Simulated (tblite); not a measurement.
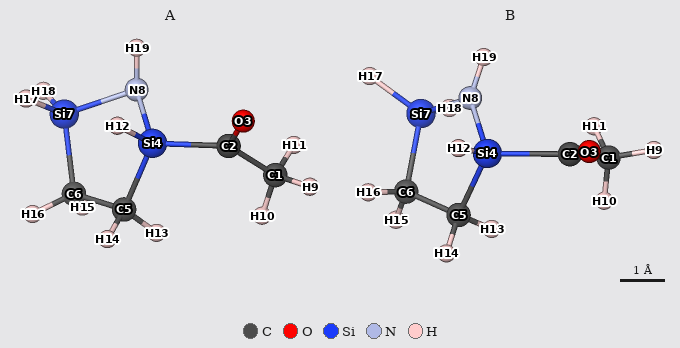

Two geometries of C₄H₁₁NOSi₂, drawn at one scale. One is the start of a relaxation, the other its converged end. Style: ball-and-stick. Shown at a tilt.

All numbers below come from tblite, GFN2-xTB geometry optimisation, gas phase. 

Q: Which one is relaxed?

A: Structure B is the relaxed one. The energy falls by 94.8 kJ/mol in 174 geometry steps. H18 moves most after the best rigid fit: 1.61 Å. By element the largest moves are H 1.61 Å, O 0.77 Å, N 0.59 Å, C 0.50 Å, Si 0.49 Å. Some distances before and after: C2–Si4 1.813 → 1.922 Å, Si7–N8 1.807 → 1.738 Å, Si4–C5 1.836 → 1.902 Å, Si4–N8 1.791 → 1.734 Å. Among the angles between lasting bonds that change: Si4–N8–Si7 97.7° → 117.5°, Si4–N8–H19 112.4° → 121.6°, N8–Si4–H12 104.9° → 113.6°. Groups turn about C6–Si7 by about 55°, C5–C6 by about 40°, C1–C2 by about 35°. The run took 2.6 s on 1 thread of Arm Neoverse N1, with other jobs on the host.
